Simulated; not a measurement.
**From Si(CH3)4 to Si(NH2)4: predicting a member**

On one Si centre, n of the CH3 ligands are replaced by NH2. The atomisation energy (no zero-point term) y in kJ/mol at CCSD(T)/CBS estimate. Shapes: PBE0-D4/def2-TZVP. Flexible molecules stand in one conformer, not always the lowest. Programs: an electronic-structure code.

```
      molecule  n  y (kJ/mol)
      Si(CH3)4  0        6457
 Si(CH3)3(NH2)  1           ?
Si(CH3)2(NH2)2  2        5563
 Si(CH3)(NH2)3  3        5124
      Si(NH2)4  4        4680
```

Q: Fit y = c + s·n to the known rows and predict Si(CH3)3(NH2).

A: 
1. Means of the 4 rows: n = 2.25000, y = 5456.0.
2. Σ(Δn)² = 8.75, Σ(Δn·Δy) = -3886, so the slope is -3886/8.75 = -444.11.
3. Intercept: 5456.0 − (-444.11) × 2.25000 = 6455.2. The largest residual of the fit is 4.0.
4. Si(CH3)3(NH2): 6455.2 + (-444.11) × 1 = 6011 kJ/mol.

The run gave 6005 kJ/mol, so the prediction is off by +6 kJ/mol, more than the largest residual. The steps per swap are -452, -442, -439, -444 kJ/mol. The slope is the difference between a Si–NH2 and a Si–CH3 bond with the ligands’ own bonds. Other levels give for Si(CH3)3(NH2): PBE-D4/def2-TZVPP 6063; r2SCAN0-D4/def2-TZVPP 5952; MP2/def2-SVP 5680 kJ/mol. The CBS estimate extrapolates MP2 from def2-TZVPP and def2-QZVPP and adds CCSD(T) − MP2 in the triple-zeta set, cores frozen.

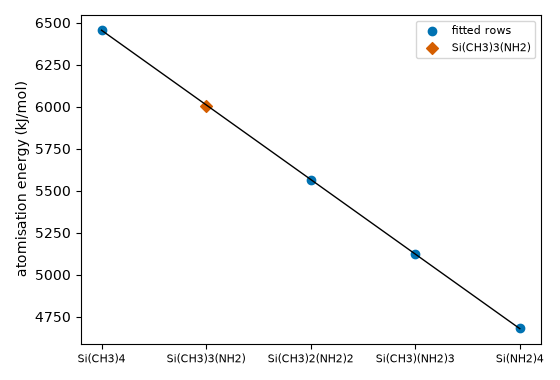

The fitted line, with the withheld member.

Time and hardware: 15 of the runs behind this (inputs of 13 to 17 atoms) needed 1.8 to 8 s of wall time each (median 4.2 s), on 2 to 8 threads of various AMD EPYC, Arm Neoverse and Intel Xeon processors, plus one NVIDIA H100 GPU for 3 of the runs. The hosts and some GPUs were shared with other jobs. The program was a development build.
